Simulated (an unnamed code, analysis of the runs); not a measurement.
# Conductance against length: trans-(CH=CH)1 chain with amine ends, between Au (111) faces with adatoms, and longer members, part 3 of 6

How fast does the conductance fall as the molecule grows?

unnamed code; DFT PBE, plane waves, PAW; relaxation of a junction, electrodes held but for their tips (the session's first sound run).

So far, conductance of the junction (G₀): step 3 (the open system, 84 atoms, molecule oligoene 1, amine ends …) 0.0415.

## Step 5: Relaxing the junction, 88 atoms, molecule oligoene 2, amine ends, units 2

This step: DFT PBE, plane waves, PAW; relaxation of a junction, electrodes held but for their tips (unnamed code).

System of this step: trans-(CH=CH)2 chain with amine ends, between Au (111) faces with adatoms. The cell holds 88 atoms: 74 Au, 2 N, 4 C and 8 H. Its edges and angles: a = 8.825 Å, b = 8.825 Å, c = 29.761 Å, α = 90.0°, β = 90.0°, γ = 60.0°. Electrodes: Au (111) 3x3 face with an adatom; the apex atoms were set 8.482 Å apart; the free molecule is N/C=C/C=C/N. Regions: lower lead, 37 atoms (37 Au); bridge, 14 atoms (2 N, 4 C and 8 H); upper lead, 37 atoms (37 Au). The structure is stacked along c, and the current runs across the ab planes.

The bridge and the electrodes' tips relax, while 72 atoms stay at the lead's spacing, so that the ends still repeat as a lead.

Input file input.yaml:

```yaml
crystal:
  lattice:
    - [8.8246926292, 0.0, 0.0]
    - [4.4123463146, 7.6424079975, 0.0]
    - [0.0, 0.0, 29.7612776832]
  atoms:
    - { symbol: Au, position: [0.722222222, 0.722222222, 0.0] }
    - { symbol: Au, position: [0.722222222, 0.055555556, 0.0] }
    - { symbol: Au, position: [0.722222222, 0.388888889, 0.0] }
    - { symbol: Au, position: [0.055555556, 0.722222222, 0.0] }
    - { symbol: Au, position: [0.055555556, 0.055555556, 0.0] }
    - { symbol: Au, position: [0.055555556, 0.388888889, 0.0] }
    - { symbol: Au, position: [0.388888889, 0.722222222, 0.0] }
    - { symbol: Au, position: [0.388888889, 0.055555556, 0.0] }
    - { symbol: Au, position: [0.388888889, 0.388888889, 0.0] }
    - { symbol: Au, position: [0.833333333, 0.833333333, 0.080701412] }
    - { symbol: Au, position: [0.833333333, 0.166666667, 0.080701412] }
    - { symbol: Au, position: [0.833333333, 0.5, 0.080701412] }
    - { symbol: Au, position: [0.166666667, 0.833333333, 0.080701412] }
    - { symbol: Au, position: [0.166666667, 0.166666667, 0.080701412] }
    - { symbol: Au, position: [0.166666667, 0.5, 0.080701412] }
    - { symbol: Au, position: [0.5, 0.833333333, 0.080701412] }
    - { symbol: Au, position: [0.5, 0.166666667, 0.080701412] }
    - { symbol: Au, position: [0.5, 0.5, 0.080701412] }
    - { symbol: Au, position: [0.944444444, 0.944444444, 0.161402823] }
    - { symbol: Au, position: [0.944444444, 0.277777778, 0.161402823] }
    - { symbol: Au, position: [0.944444444, 0.611111111, 0.161402823] }
    - { symbol: Au, position: [0.277777778, 0.944444444, 0.161402823] }
    - { symbol: Au, position: [0.277777778, 0.277777778, 0.161402823] }
    - { symbol: Au, position: [0.277777778, 0.611111111, 0.161402823] }
    - { symbol: Au, position: [0.611111111, 0.944444444, 0.161402823] }
    - { symbol: Au, position: [0.611111111, 0.277777778, 0.161402823] }
    - { symbol: Au, position: [0.611111111, 0.611111111, 0.161402823] }
    - { symbol: Au, position: [0.055555556, 0.055555556, 0.242104235] }
    - { symbol: Au, position: [0.055555556, 0.388888889, 0.242104235] }
    - { symbol: Au, position: [0.055555556, 0.722222222, 0.242104235] }
    - { symbol: Au, position: [0.388888889, 0.055555556, 0.242104235] }
    - { symbol: Au, position: [0.388888889, 0.388888889, 0.242104235] }
    - { symbol: Au, position: [0.388888889, 0.722222222, 0.242104235] }
    - { symbol: Au, position: [0.722222222, 0.055555556, 0.242104235] }
    - { symbol: Au, position: [0.722222222, 0.388888889, 0.242104235] }
    - { symbol: Au, position: [0.722222222, 0.722222222, 0.242104235] }
    - { symbol: Au, position: [0.5, 0.5, 0.317156548] }
    - { symbol: "N", position: [0.335591922, 0.48071353, 0.370548023] }
    - { symbol: C, position: [0.370878242, 0.548959654, 0.407855821] }
    - { symbol: C, position: [0.485245445, 0.458800234, 0.440475498] }
    - { symbol: C, position: [0.514754776, 0.541202922, 0.478822944] }
    - { symbol: C, position: [0.629121384, 0.451043507, 0.511442762] }
    - { symbol: "N", position: [0.664406727, 0.519289681, 0.548750715] }
    - { symbol: H, position: [0.209686109, 0.552572761, 0.359723561] }
    - { symbol: H, position: [0.375220331, 0.351197551, 0.373187113] }
    - { symbol: H, position: [0.294347804, 0.691305205, 0.408853944] }
    - { symbol: H, position: [0.561001675, 0.316896936, 0.438509823] }
    - { symbol: H, position: [0.438998496, 0.683106236, 0.480788598] }
    - { symbol: H, position: [0.705651847, 0.308697918, 0.510444647] }
    - { symbol: H, position: [0.624776973, 0.648806057, 0.546111835] }
    - { symbol: H, position: [0.790312785, 0.447431258, 0.559575119] }
    - { symbol: Au, position: [0.5, 0.5, 0.602142041] }
    - { symbol: Au, position: [0.277777778, 0.277777778, 0.677194354] }
    - { symbol: Au, position: [0.277777778, 0.611111111, 0.677194354] }
    - { symbol: Au, position: [0.277777778, 0.944444444, 0.677194354] }
    - { symbol: Au, position: [0.611111111, 0.277777778, 0.677194354] }
    - { symbol: Au, position: [0.611111111, 0.611111111, 0.677194354] }
    - { symbol: Au, position: [0.611111111, 0.944444444, 0.677194354] }
    - { symbol: Au, position: [0.944444444, 0.277777778, 0.677194354] }
    - { symbol: Au, position: [0.944444444, 0.611111111, 0.677194354] }
    - { symbol: Au, position: [0.944444444, 0.944444444, 0.677194354] }
    - { symbol: Au, position: [0.388888889, 0.388888889, 0.757895765] }
    - { symbol: Au, position: [0.388888889, 0.722222222, 0.757895765] }
    - { symbol: Au, position: [0.388888889, 0.055555556, 0.757895765] }
    - { symbol: Au, position: [0.722222222, 0.388888889, 0.757895765] }
    - { symbol: Au, position: [0.722222222, 0.722222222, 0.757895765] }
    - { symbol: Au, position: [0.722222222, 0.055555556, 0.757895765] }
    - { symbol: Au, position: [0.055555556, 0.388888889, 0.757895765] }
    - { symbol: Au, position: [0.055555556, 0.722222222, 0.757895765] }
    - { symbol: Au, position: [0.055555556, 0.055555556, 0.757895765] }
    - { symbol: Au, position: [0.5, 0.5, 0.838597177] }
    - { symbol: Au, position: [0.5, 0.833333333, 0.838597177] }
    - { symbol: Au, position: [0.5, 0.166666667, 0.838597177] }
    - { symbol: Au, position: [0.833333333, 0.5, 0.838597177] }
    - { symbol: Au, position: [0.833333333, 0.833333333, 0.838597177] }
    - { symbol: Au, position: [0.833333333, 0.166666667, 0.838597177] }
    - { symbol: Au, position: [0.166666667, 0.5, 0.838597177] }
    - { symbol: Au, position: [0.166666667, 0.833333333, 0.838597177] }
    - { symbol: Au, position: [0.166666667, 0.166666667, 0.838597177] }
    - { symbol: Au, position: [0.611111111, 0.611111111, 0.919298588] }
    - { symbol: Au, position: [0.611111111, 0.944444444, 0.919298588] }
    - { symbol: Au, position: [0.611111111, 0.277777778, 0.919298588] }
    - { symbol: Au, position: [0.944444444, 0.611111111, 0.919298588] }
    - { symbol: Au, position: [0.944444444, 0.944444444, 0.919298588] }
    - { symbol: Au, position: [0.944444444, 0.277777778, 0.919298588] }
    - { symbol: Au, position: [0.277777778, 0.611111111, 0.919298588] }
    - { symbol: Au, position: [0.277777778, 0.944444444, 0.919298588] }
    - { symbol: Au, position: [0.277777778, 0.277777778, 0.919298588] }
kpoints:
  mp_grid: { grid: [2, 2, 1] }
scf:
  occupations: { method: fermi_dirac, width: 0.1 }
hamiltonian:
  xc: pbe
relax:
  constraints:
    - { sites: [0, 1, 2, 3, 4, 5, 6, 7, 8, 9, 10, 11, 12, 13, 14, 15, 16, 17, 18, 19, 20, 21, 22, 23, 24, 25, 26, 27, 28, 29, 30, 31, 32, 33, 34, 35, 52, 53, 54, 55, 56, 57, 58, 59, 60, 61, 62, 63, 64, 65, 66, 67, 68, 69, 70, 71, 72, 73, 74, 75, 76, 77, 78, 79, 80, 81, 82, 83, 84, 85, 86, 87] }
  f_tol: 0.05
  max_steps: 35
```

Launch:

```sh
dft run input.yaml --threads 16 --pin off --max-ram 61440MiB --backend cuda --events-out ev --progress --plain --runs-dir out --max-vram 78GiB
```

Numbers of over 12 decimals in the logs are rounded to 6 here.

The log of the run:

```text
[...]
SCF 1 converged in 7 iterations: F = -974940.773163 eV  dr2 = 9.78e-6
[...]
relax step   2: F+E_penalty+E_count = -974940.99352592 eV  Δ(F+E_penalty+E_count) = -2.204e-1 eV  max|allowed force component| = 7.765e-1 eV/Å  Δτ_max = 0.1978 Å  (5 SCF iters, dr2 threshold 9.18e-5 eV, accepted)
[...]
relax step   5: F+E_penalty+E_count = -974941.09895498 eV  Δ(F+E_penalty+E_count) = -7.472e-3 eV  max|allowed force component| = 7.295e-2 eV/Å  Δτ_max = 0.1145 Å  (7 SCF iters, accepted)
[...]
- { symbol: H, position: [0.357355, 0.742107, 0.411404] }
    - { symbol: H, position: [0.472479, 0.358022, 0.435723] }
    - { symbol: H, position: [0.527521, 0.641978, 0.483576] }
    - { symbol: H, position: [0.642645, 0.257893, 0.507895] }
    - { symbol: H, position: [0.721535, 0.517881, 0.548411] }
    - { symbol: H, position: [0.797685, 0.310865, 0.564185] }
[...]
- { symbol: Au, position: [0.944444, 0.277778, 0.919299] }
    - { symbol: Au, position: [0.277778, 0.611111111, 0.919299] }
    - { symbol: Au, position: [0.277778, 0.944444, 0.919299] }
    - { symbol: Au, position: [0.277777778, 0.277778, 0.919299] }
```

It took 30 s on 1 × NVIDIA GB200 with 16 threads of Arm Neoverse V2, shared host; peak memory 1.8 GiB; 88 s of CPU time.

Relaxation path:

| step | energy less that of the first step (eV) | largest force component (eV/Å) |
| --- | --- | --- |
| 1 | 0.0000 | 1.2118 |
| 2 | -0.2204 | 0.7765 |
| 3 | -0.3017 | 0.2520 |
| 4 | -0.3183 | 0.0966 |
| 5 | -0.3258 | 0.0729 |
| 6 | -0.3307 | 0.2021 |
| 7 | -0.3366 | 0.1579 |
| 8 | -0.3451 | 0.1206 |
| 9 | -0.3460 | 0.2644 |
| 10 | -0.3534 | 0.1038 |
| 11 | -0.3561 | 0.0181 |
| 12 | -0.3589 | 0.0299 |
| 13 | -0.3573 | 0.2131 |
| 14 | -0.3611 | 0.0390 |
| 15 | -0.3623 | 0.0661 |
| 16 | -0.3632 | 0.0431 |
| 17 | -0.3632 | 0.0427 |

Relaxation step 13 was tried and not accepted.

The atoms that moved most (Å):

| atom | dx | dy | dz | length |
| --- | --- | --- | --- | --- |
| H51 | -0.538 | -1.044 | 0.137 | 1.182 |
| H44 | 0.538 | 1.044 | -0.137 | 1.182 |
| H50 | 0.276 | -1.001 | 0.068 | 1.040 |
| H45 | -0.276 | 1.001 | -0.068 | 1.040 |
| H49 | -0.780 | -0.388 | -0.076 | 0.875 |
| H46 | 0.780 | 0.388 | 0.076 | 0.875 |
| N43 | -0.186 | -0.768 | 0.050 | 0.791 |
| N38 | 0.186 | 0.768 | -0.050 | 0.791 |

The largest force component on a free atom ends at 0.043 eV/Å, under the limit of 0.05. The apex atoms end 8.70 Å apart, and their nearest bridge atoms lie at 2.28 Å (Au–N) and 2.28 Å (Au–N).

## Step 6: Transmission, 88 atoms, molecule oligoene 2, amine ends, units 2

This step: DFT PBE, plane waves, PAW; transmission of a junction between electrodes (unnamed code).

The transmission is computed for this geometry in the same way.

Input file input.yaml:

```yaml
crystal:
  lattice:
    - [8.8246926292, 0.0, 0.0]
    - [4.4123463146, 7.6424079975, 0.0]
    - [0.0, 0.0, 29.7612776832]
  atoms:
    - { symbol: Au, position: [0.722222222, 0.722222222, 3.5e-09] }
    - { symbol: Au, position: [0.722222222, 0.055555556, 3.5e-09] }
    - { symbol: Au, position: [0.722222222, 0.388888889, 3.5e-09] }
    - { symbol: Au, position: [0.055555556, 0.722222222, 3.5e-09] }
    - { symbol: Au, position: [0.055555556, 0.055555556, 3.5e-09] }
    - { symbol: Au, position: [0.055555556, 0.388888889, 3.5e-09] }
    - { symbol: Au, position: [0.388888889, 0.722222222, 3.5e-09] }
    - { symbol: Au, position: [0.388888889, 0.055555556, 3.5e-09] }
    - { symbol: Au, position: [0.388888889, 0.388888889, 3.5e-09] }
    - { symbol: Au, position: [0.833333333, 0.833333333, 0.080701415] }
    - { symbol: Au, position: [0.833333333, 0.166666667, 0.080701415] }
    - { symbol: Au, position: [0.833333333, 0.5, 0.080701415] }
    - { symbol: Au, position: [0.166666667, 0.833333333, 0.080701415] }
    - { symbol: Au, position: [0.166666667, 0.166666667, 0.080701415] }
    - { symbol: Au, position: [0.166666667, 0.5, 0.080701415] }
    - { symbol: Au, position: [0.5, 0.833333333, 0.080701415] }
    - { symbol: Au, position: [0.5, 0.166666667, 0.080701415] }
    - { symbol: Au, position: [0.5, 0.5, 0.080701415] }
    - { symbol: Au, position: [0.944444444, 0.944444444, 0.1614028265] }
    - { symbol: Au, position: [0.944444444, 0.277777778, 0.1614028265] }
    - { symbol: Au, position: [0.944444444, 0.611111111, 0.1614028265] }
    - { symbol: Au, position: [0.277777778, 0.944444444, 0.1614028265] }
    - { symbol: Au, position: [0.277777778, 0.277777778, 0.1614028265] }
    - { symbol: Au, position: [0.277777778, 0.611111111, 0.1614028265] }
    - { symbol: Au, position: [0.611111111, 0.944444444, 0.1614028265] }
    - { symbol: Au, position: [0.611111111, 0.277777778, 0.1614028265] }
    - { symbol: Au, position: [0.611111111, 0.611111111, 0.1614028265] }
    - { symbol: Au, position: [0.055555556, 0.055555556, 0.242104238] }
    - { symbol: Au, position: [0.055555556, 0.388888889, 0.242104238] }
    - { symbol: Au, position: [0.055555556, 0.722222222, 0.242104238] }
    - { symbol: Au, position: [0.388888889, 0.055555556, 0.242104238] }
    - { symbol: Au, position: [0.388888889, 0.388888889, 0.242104238] }
    - { symbol: Au, position: [0.388888889, 0.722222222, 0.242104238] }
    - { symbol: Au, position: [0.722222222, 0.055555556, 0.242104238] }
    - { symbol: Au, position: [0.722222222, 0.388888889, 0.242104238] }
    - { symbol: Au, position: [0.722222222, 0.722222222, 0.242104238] }
    - { symbol: Au, position: [0.5128092359, 0.4920747138, 0.3134848146] }
    - { symbol: "N", position: [0.306458051, 0.5811555236, 0.368878286] }
    - { symbol: C, position: [0.370857324, 0.6124708907, 0.409215548] }
    - { symbol: C, position: [0.4591430654, 0.4874132363, 0.4403410186] }
    - { symbol: C, position: [0.5408569346, 0.5125867637, 0.4789575763] }
    - { symbol: C, position: [0.629142676, 0.3875291093, 0.510083047] }
    - { symbol: "N", position: [0.693541949, 0.4188444764, 0.550420309] }
    - { symbol: H, position: [0.2023149974, 0.6891347644, 0.3551131462] }
    - { symbol: H, position: [0.278465035, 0.4821186786, 0.3708874345] }
    - { symbol: H, position: [0.3573547998, 0.7421068235, 0.4114035113] }
    - { symbol: H, position: [0.4724786497, 0.3580224499, 0.4357227621] }
    - { symbol: H, position: [0.5275213503, 0.6419775501, 0.4835758328] }
    - { symbol: H, position: [0.6426452002, 0.2578931765, 0.5078950836] }
    - { symbol: H, position: [0.721534965, 0.5178813214, 0.5484111605] }
    - { symbol: H, position: [0.7976850026, 0.3108652356, 0.5641854488] }
    - { symbol: Au, position: [0.4871907641, 0.5079252862, 0.6058137804] }
    - { symbol: Au, position: [0.277777778, 0.277777778, 0.677194357] }
    - { symbol: Au, position: [0.277777778, 0.611111111, 0.677194357] }
    - { symbol: Au, position: [0.277777778, 0.944444444, 0.677194357] }
    - { symbol: Au, position: [0.611111111, 0.277777778, 0.677194357] }
    - { symbol: Au, position: [0.611111111, 0.611111111, 0.677194357] }
    - { symbol: Au, position: [0.611111111, 0.944444444, 0.677194357] }
    - { symbol: Au, position: [0.944444444, 0.277777778, 0.677194357] }
    - { symbol: Au, position: [0.944444444, 0.611111111, 0.677194357] }
    - { symbol: Au, position: [0.944444444, 0.944444444, 0.677194357] }
    - { symbol: Au, position: [0.388888889, 0.388888889, 0.7578957685] }
    - { symbol: Au, position: [0.388888889, 0.722222222, 0.7578957685] }
    - { symbol: Au, position: [0.388888889, 0.055555556, 0.7578957685] }
    - { symbol: Au, position: [0.722222222, 0.388888889, 0.7578957685] }
    - { symbol: Au, position: [0.722222222, 0.722222222, 0.7578957685] }
    - { symbol: Au, position: [0.722222222, 0.055555556, 0.7578957685] }
    - { symbol: Au, position: [0.055555556, 0.388888889, 0.7578957685] }
    - { symbol: Au, position: [0.055555556, 0.722222222, 0.7578957685] }
    - { symbol: Au, position: [0.055555556, 0.055555556, 0.7578957685] }
    - { symbol: Au, position: [0.5, 0.5, 0.83859718] }
    - { symbol: Au, position: [0.5, 0.833333333, 0.83859718] }
    - { symbol: Au, position: [0.5, 0.166666667, 0.83859718] }
    - { symbol: Au, position: [0.833333333, 0.5, 0.83859718] }
    - { symbol: Au, position: [0.833333333, 0.833333333, 0.83859718] }
    - { symbol: Au, position: [0.833333333, 0.166666667, 0.83859718] }
    - { symbol: Au, position: [0.166666667, 0.5, 0.83859718] }
    - { symbol: Au, position: [0.166666667, 0.833333333, 0.83859718] }
    - { symbol: Au, position: [0.166666667, 0.166666667, 0.83859718] }
    - { symbol: Au, position: [0.611111111, 0.611111111, 0.9192985915] }
    - { symbol: Au, position: [0.611111111, 0.944444444, 0.9192985915] }
    - { symbol: Au, position: [0.611111111, 0.277777778, 0.9192985915] }
    - { symbol: Au, position: [0.944444444, 0.611111111, 0.9192985915] }
    - { symbol: Au, position: [0.944444444, 0.944444444, 0.9192985915] }
    - { symbol: Au, position: [0.944444444, 0.277777778, 0.9192985915] }
    - { symbol: Au, position: [0.277777778, 0.611111111, 0.9192985915] }
    - { symbol: Au, position: [0.277777778, 0.944444444, 0.9192985915] }
    - { symbol: Au, position: [0.277777778, 0.277777778, 0.9192985915] }
kpoints:
  mp_grid: { grid: [4, 4, 1] }
scf:
  occupations: { method: fermi_dirac, width: 0.1 }
hamiltonian:
  xc: pbe
output:
  transmission: { leads: [[79, 0]], e_range: [-0.7, 0.7], de: 0.035, kmesh: [4, 4] }
  dos: { projected: true, e_range: [-5, 4] }
  write_potential: true
  write_density: true
  volumetric_format: npy
```

The log of the run:

```text
[...]
Crystal: 88 atoms, lattice volume = 2007.157 Å³
Basis set: ecut = 420 eV, 39261 PW (Γ)
Bands: 864, of which v1, the nominal top of the filled ones, is band 720 counted from 1 (719 counted from 0)
Symmetry: 2 space group operations
[...]
k-points: 10 of 16
[...]
transmission: 460 of 460 steps passed
[...]
SCF converged after 9 iterations
[...]
--- Transmission ---
  basis      : 595 plane waves across, 46 finite elements along
  points     : 10, standing for a mesh of 4 x 4
  on the GPU : 10 of these points
[...]
filled         : 0.1 meV over the level at which it is neutral
    channels       : 7.687500e0 a spin
[...]
junction   : crystal 0 to crystal 0, -0.50 to 26.86 Å
    transmission   : 5.081542e-2 a spin
[...]
resistance     : 1.6918e-1 Ω µm² beyond half of each lead's own
```

Run time: 3.6 min. Hardware: 1 × NVIDIA GB200 with 16 threads; peak memory 18 GiB; 25 min of CPU time.

The transmission, one spin by energy, zero at the Fermi level:

| energy (eV) | transmission, one spin |
| --- | --- |
| -0.700 | 0.190 |
| -0.595 | 0.155 |
| -0.490 | 0.127 |
| -0.385 | 0.0869 |
| -0.280 | 0.0703 |
| -0.175 | 0.0611 |
| -0.070 | 0.0542 |
| 0.000 | 0.0508 |
| 0.070 | 0.0490 |
| 0.175 | 0.0500 |
| 0.210 | 0.0639 |
| 0.280 | 0.0290 |
| 0.385 | 0.0223 |
| 0.490 | 0.0207 |
| 0.595 | 0.0201 |
| 0.700 | 0.0203 |

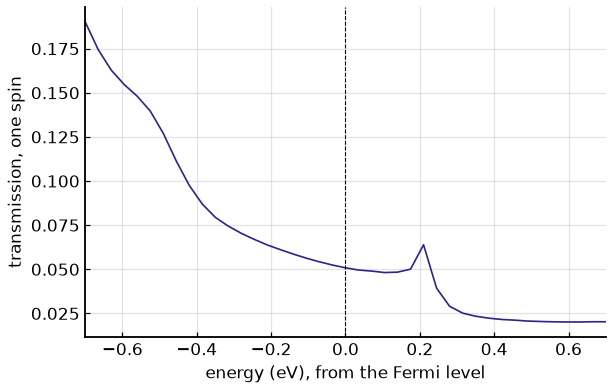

Transmission, one spin against energy.

The conductance is 0.0511 G₀. The conductance is 1.2 times that of the last run that gave one. The lead's Hamiltonian steps by 30.6 meV, which the program calls too much for a lead. The largest term of the program's error estimate is 43 %, from the k-mesh.

## Step 7: Landauer integrals, 88 atoms

This step: Landauer integrals over the computed T(E), interpolated linearly between its energies (analysis of the runs above).

The thermopower is 5.36 μV/K. The Lorenz ratio is 1.02, where the Wiedemann-Franz law gives 1. These values rest on a semilocal level alignment and on the mesh across the current. Moving the level by up to 0.1 eV either way gives -0.11 to 8.0 μV/K.

[end of part 3 of 6]

[Logs are printed without paths, hosts, clocks, repeated set-up lines and the standing remarks that a program may print on its own settings, such as how far it seeks lower states.]

[Hosts, paths, dates, database ids (printed as entryN), source tags and the programs' standing remarks are cut or masked in the printed files.]
